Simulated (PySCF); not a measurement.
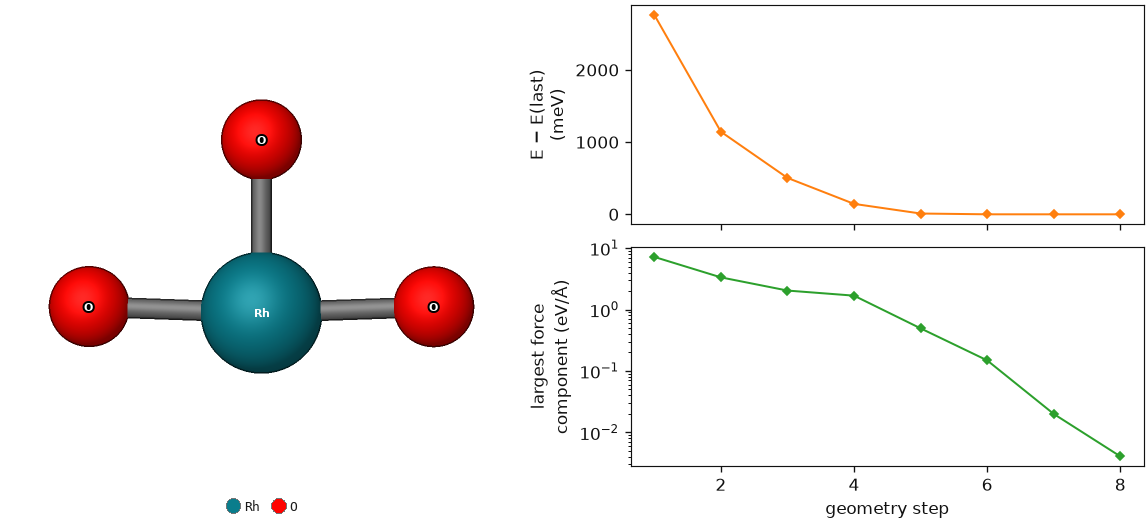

Beside the plot: the molecule at the start.

History of a geometry optimisation. The start has point group C2v, which is kept. A held symmetry can leave a saddle point.

- system: RhO3- molecule (charge −1)
- method: PySCF 2.14.0, RKS-based B3LYP, Rh def2-SVPD with ECP28, O def2-SVPD; non-relativistic Hamiltonian with scalar-relativistic core potentials; density fitting

Question: How did the optimisation end?

Answer: The optimisation met its thresholds at geometry 8, counting the start as the first. The energy fell by about 2800 meV from the first step to the last. The largest force component goes from about 7.2 eV/Å at the start to 4 × 10⁻³ eV/Å at the end.

Question: By which step was nine tenths of the energy gained?

Answer: By step 4 of 8.

The PySCF run behind this (4 atoms in its input) took 23 s of wall time on 4 threads (processor not recorded).
